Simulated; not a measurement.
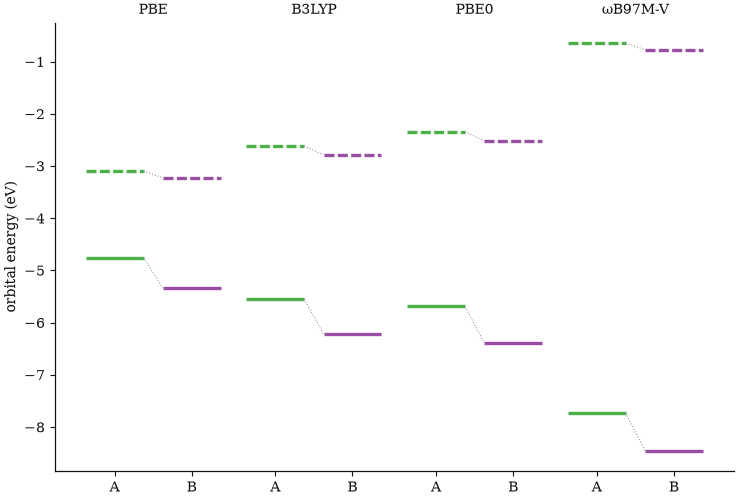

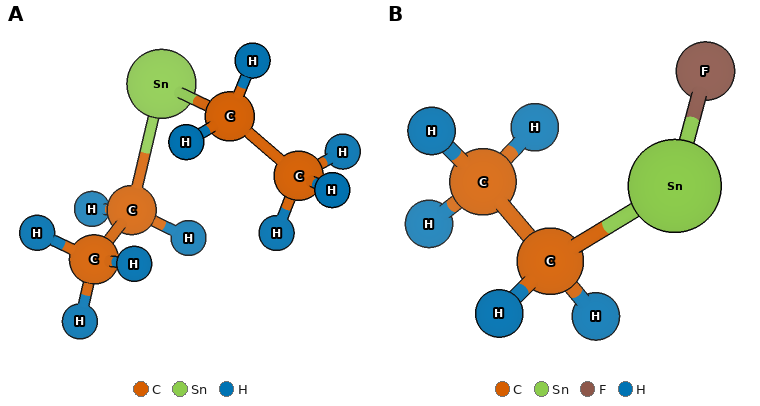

One change: A, C₄H₁₀Sn (SMILES C[CH2][Sn][CH2]C), becomes B, C₂H₅FSn (SMILES C[CH2][Sn][F]). C₂H₅ on Sn is replaced by F. HOMO (solid) and LUMO (dashed) computed in def2-TZVPP at PBE0-D4/def2-TZVP geometries, both minima by their frequencies, gas phase.

### What does the change do to HOMO and LUMO?

PBE: the HOMO falls by 0.58 eV, the LUMO falls by 0.13 eV, and the separation goes from 1.65 to 2.11 eV. B3LYP: the HOMO falls by 0.67 eV, the LUMO falls by 0.17 eV, and the separation goes from 2.93 to 3.43 eV. PBE0: the HOMO falls by 0.70 eV, the LUMO falls by 0.17 eV, and the separation goes from 3.35 to 3.87 eV. ωB97M-V: the HOMO falls by 0.73 eV, the LUMO falls by 0.13 eV, and the separation goes from 7.08 to 7.68 eV.

### Do the functionals agree on the effect?

They agree on the direction for both levels; the HOMO shift lies between −0.73 and −0.58 eV and the LUMO shift between −0.17 and −0.13 eV, while the separations themselves differ by up to 5.6 eV between functionals.

Known limits of this run: core potentials past krypton; spin-orbit coupling is left out, and with Sn it can shift these values; one conformer of each flexible molecule.
